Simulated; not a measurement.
A series of calculations on TiNH₄SCl₂F

Part 1: Relaxation

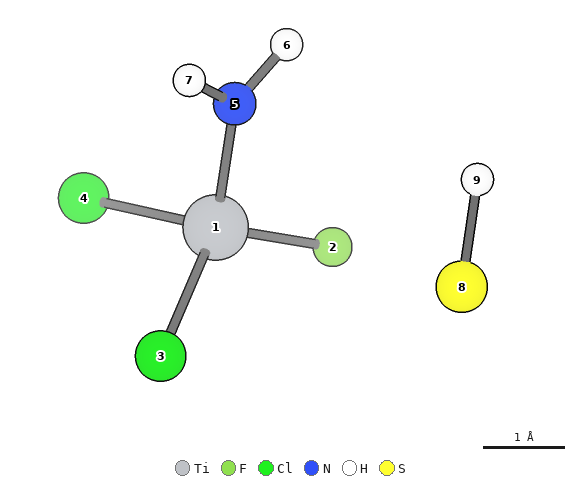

This is the input geometry for a relaxation of TiNH4SCl2F. The picture is a ball-and-stick view, seen at a tilt.

The run was meant to prepare an end point of a later path (reaction) calculation, from a guessed geometry; whether the relaxed structure still is that end point isn't judged here.

The calculation used RKS PBE0/def2-SVP.

Input file:
```yaml
crystal:
  periodic: [false, false, false]
  atoms:
    - { symbol: Ti, position_ang: [-0.067185, 0.072741, -0.121546] }
    - { symbol: F, position_ang: [-0.14508, -0.009232, 1.667102] }
    - { symbol: Cl, position_ang: [1.858715, 0.307725, -1.11497] }
    - { symbol: Cl, position_ang: [-1.248668, 1.837691, -0.671748] }
    - { symbol: "N", position_ang: [-0.946657, -1.379974, -0.783395] }
    - { symbol: H, position_ang: [-1.642247, -1.899344, -0.250018] }
    - { symbol: H, position_ang: [-0.902263, -1.701888, -1.748054] }
    - { symbol: S, position_ang: [1.775402, -2.607462, 1.424509] }
    - { symbol: H, position_ang: [0.685531, -3.389011, 1.252622] }
    - { symbol: H, position_ang: [1.062454, -1.684347, 2.158099] }
basis:
  gaussian: { orbitals: def2-SVP }
hamiltonian:
  xc: pbe0
relax:
  f_tol: 0.03
  max_steps: 50
```

Command:
```bash
dft run input.yaml --threads 4 --pin off --max-ram 5120MiB --backend cpu --events-out ev --progress --plain --runs-dir out
```

### Predict the outcome.

Over 26 accepted moves (28 points after the start) the energy falls by 0.244 eV. Largest force component: 1.2 eV/Å at the start, 0.013 eV/Å at the end. The line search rejected the trial steps at points 5, 8 of the run, counted from 0. The largest moves after the best rigid fit, 1.53 Å, are those of H6 and H9. Largest moves by element: H 1.53 Å, Cl 1.37 Å, S 1.25 Å, F 1.08 Å, N 0.56 Å, Ti 0.35 Å. Near-neighbour distances that change, for instance: Ti1–F2 1.792 → 1.740 Å, S8–H10 1.378 → 1.352 Å, Ti1–Cl3 2.180 → 2.193 Å, Ti1–N5 1.823 → 1.813 Å. Bond angles that change, for instance: F2–Ti1–Cl3 119.9° → 112.4°, F2–Ti1–Cl4 105.3° → 112.2°, Cl3–Ti1–Cl4 105.9° → 109.6°. Among other motions, groups turn about Ti1–N5 by about 25°. Cost: 2.1 min on 4 threads of Intel(R) Xeon(R) Processor @ 2.70GHz, on a shared host, peak memory 0.42 GiB.

The structure at the end:

```xyz
10

Ti    0.0011    0.3423   -0.3342
F     0.8177    0.0956    1.1828
Cl    1.2780    1.3271   -1.8209
Cl   -1.8626    1.4763   -0.0968
N    -0.4015   -1.3254   -0.9193
H    -0.1401   -2.1525   -0.3669
H    -0.8784   -1.5672   -1.7861
S     0.7995   -3.3487    1.6624
H    -0.3569   -3.2200    2.3467
H     1.1731   -2.0807    1.9449
```

After the run, drawn alike:

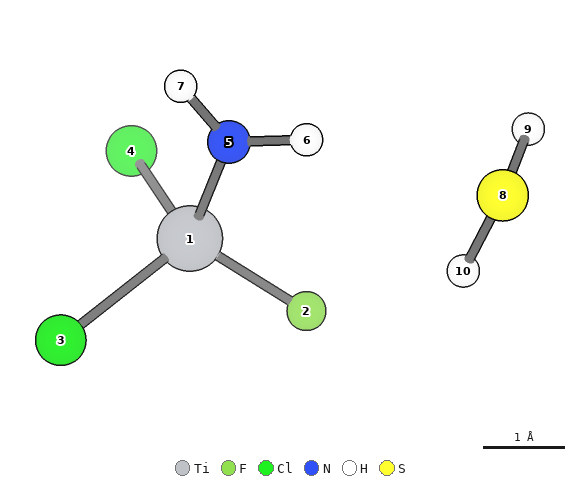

Part 2: Relaxation

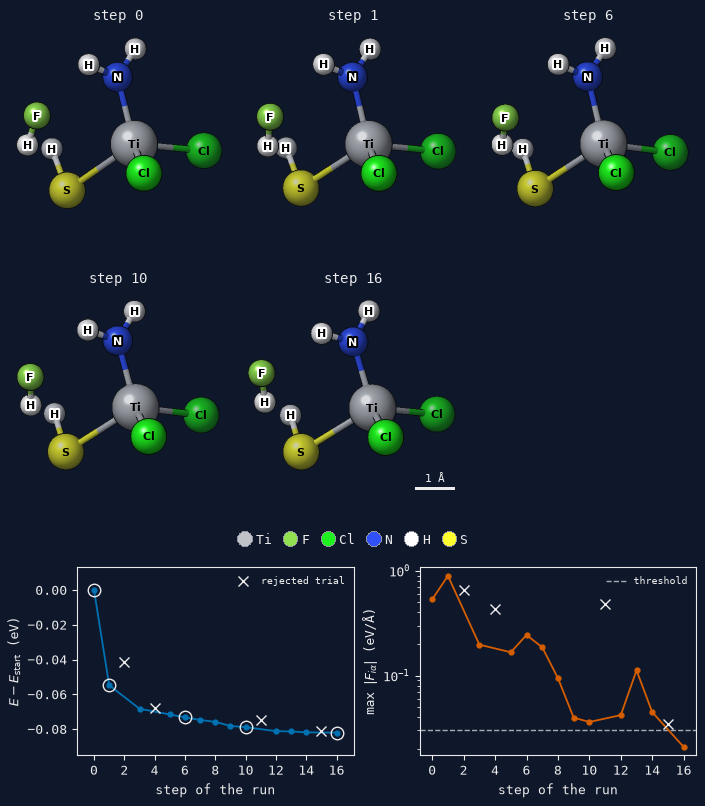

Frames of a relaxation of TiNH$_{4}$SCl$_{2}$F, marked on the history of the run. The picture is a ball-and-stick view, seen at a tilt.

The run was meant to prepare an end point of a later path (reaction) calculation, from a guessed geometry; whether the relaxed structure still is that end point isn't judged here.

All numbers below come from RKS PBE0/def2-SVP. Set-up: no spin polarisation; force threshold 0.03 eV/Å; at most 50 steps.

**What happens along the run?**

The largest move after the best rigid fit is that of the F atom, 0.34 Å. Largest moves by element: F 0.34 Å, H 0.29 Å, S 0.28 Å, Cl 0.22 Å, N 0.11 Å, Ti 0.09 Å. Some distances before and after: F–Ti 3.032 → 3.329 Å, S–Ti 2.381 → 2.327 Å, H–Ti 2.975 → 2.936 Å, F–H 0.928 → 0.941 Å. Among the angles between lasting bonds that change: Cl–Ti–S 108.4° → 104.6°, Cl–Ti–Cl 111.2° → 114.9°, Cl–Ti–N 104.5° → 107.2°. Over 12 accepted moves (16 points after the start) the energy falls by 0.082 eV. The largest force component goes from 0.53 to 0.021 eV/Å. The line search rejected the trial steps at points 2, 4, 11, 15 of the run, counted from 0. The run took 69 s on 4 threads of Intel(R) Xeon(R) Processor @ 2.70GHz, on a shared host, peak memory 0.42 GiB. From step 0 to 1: an H atom moves most (0.19 Å), energy −0.055 eV. From step 1 to 6: an H atom moves most (0.12 Å), energy −0.019 eV. From step 6 to 10: the F atom moves most (0.17 Å), energy −0.006 eV. From step 10 to 16: the F atom moves most (0.15 Å), energy −0.003 eV.

```json
{"step": "0", "E − E(0), eV": "0.0000", "largest force component, eV/Å": "0.5338", "note": ""}
{"step": "1", "E − E(0), eV": "-0.0547", "largest force component, eV/Å": "0.8935", "note": ""}
{"step": "2", "E − E(0), eV": "-0.0415", "largest force component, eV/Å": "0.6617", "note": "rejected"}
{"step": "3", "E − E(0), eV": "-0.0683", "largest force component, eV/Å": "0.1972", "note": ""}
{"step": "4", "E − E(0), eV": "-0.0680", "largest force component, eV/Å": "0.4351", "note": "rejected"}
{"step": "5", "E − E(0), eV": "-0.0716", "largest force component, eV/Å": "0.1670", "note": ""}
{"step": "6", "E − E(0), eV": "-0.0733", "largest force component, eV/Å": "0.2440", "note": ""}
{"step": "7", "E − E(0), eV": "-0.0747", "largest force component, eV/Å": "0.1862", "note": ""}
{"step": "8", "E − E(0), eV": "-0.0758", "largest force component, eV/Å": "0.0946", "note": ""}
{"step": "9", "E − E(0), eV": "-0.0782", "largest force component, eV/Å": "0.0397", "note": ""}
{"step": "10", "E − E(0), eV": "-0.0789", "largest force component, eV/Å": "0.0361", "note": ""}
{"step": "11", "E − E(0), eV": "-0.0748", "largest force component, eV/Å": "0.4814", "note": "rejected"}
{"step": "12", "E − E(0), eV": "-0.0811", "largest force component, eV/Å": "0.0420", "note": ""}
{"step": "13", "E − E(0), eV": "-0.0813", "largest force component, eV/Å": "0.1123", "note": ""}
{"step": "14", "E − E(0), eV": "-0.0818", "largest force component, eV/Å": "0.0448", "note": ""}
{"step": "15", "E − E(0), eV": "-0.0813", "largest force component, eV/Å": "0.0346", "note": "rejected"}
{"step": "16", "E − E(0), eV": "-0.0820", "largest force component, eV/Å": "0.0209", "note": ""}
```

Part 3: Path

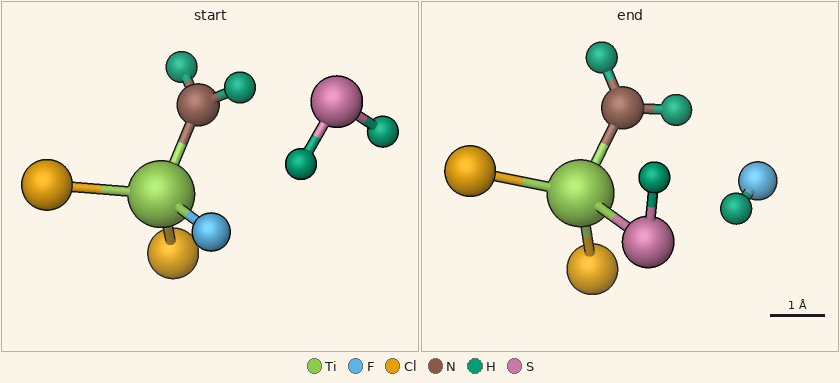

The two relaxed end points of a path for TiNH₄SCl₂F, made up at the start of TiNH2Cl2F and H₂S. Style: ball-and-stick. Shown at a tilt.

All numbers below come from RKS PBE0/def2-SVP.

Settings: 9 movable images; climbing image; force threshold 0.03 eV/Å; iteration limit 60.

Start:
```xyz
10

Ti   -0.0260    0.3540   -0.2983
F     0.7991    0.0837    1.2100
Cl    1.2285    1.4002   -1.7621
Cl   -1.9098    1.4467   -0.0278
N    -0.3992   -1.3054   -0.9252
H    -0.1210   -2.1413   -0.3948
H    -0.8738   -1.5337   -1.7968
S     0.8460   -3.3714    1.6011
H    -0.3107   -3.2818    2.2911
H     1.1968   -2.1043    1.9153
```

End:
```xyz
10

Ti    0.4529   -0.1215   -0.2240
F    -1.3727   -2.0309    1.8009
Cl    1.7607    0.5208   -1.8395
Cl   -0.6590    1.4810    0.7460
N    -0.6304   -1.4076   -0.8924
H    -1.2760   -1.8389   -0.2216
H    -0.7208   -1.7653   -1.8402
S     1.6049   -1.1688    1.5062
H     1.7469   -2.3086    0.7883
H    -0.4765   -1.8133    1.9888
```

### Predict the minimum-energy path and its barrier.

The energy climbs by 21.4 kcal/mol to image 7 and then falls by 3.2 kcal/mol, so the end point sits at +18.2 kcal/mol. Breaking: S8–H10 (1.35 → 1.63 at the top → 2.23 Å), Ti1–F2 (1.74 → 2.05 at the top → 3.33 Å). Forming: F2–H10 (2.33 → 1.15 at the top → 0.94 Å), Ti1–S8 (4.27 → 2.55 at the top → 2.33 Å). The band is converged. At the top, the vibrational analysis gives one imaginary mode (506i cm⁻¹), as a transition state must have.

Energies of the converged images:

```
image  path (Å)  E (kcal/mol)
    0      0.00           0.0
    1      1.21           0.5
    2      2.42           1.8
    3      3.63           3.9
    4      4.84           4.4
    5      6.05           4.3
    6      7.26           6.3
    7      8.47          21.4
    8      9.10          18.6
    9      9.72          18.5
   10     10.34          18.2
```

The geometry at the top of the path:

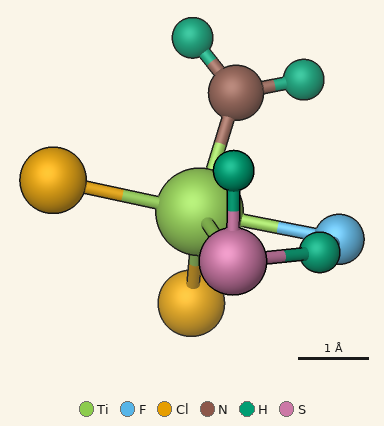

Limits of the set-up: the start holds two separate molecules, 2.3 Å apart at their closest, whose relative position is a soft coordinate and is computed without a dispersion correction.
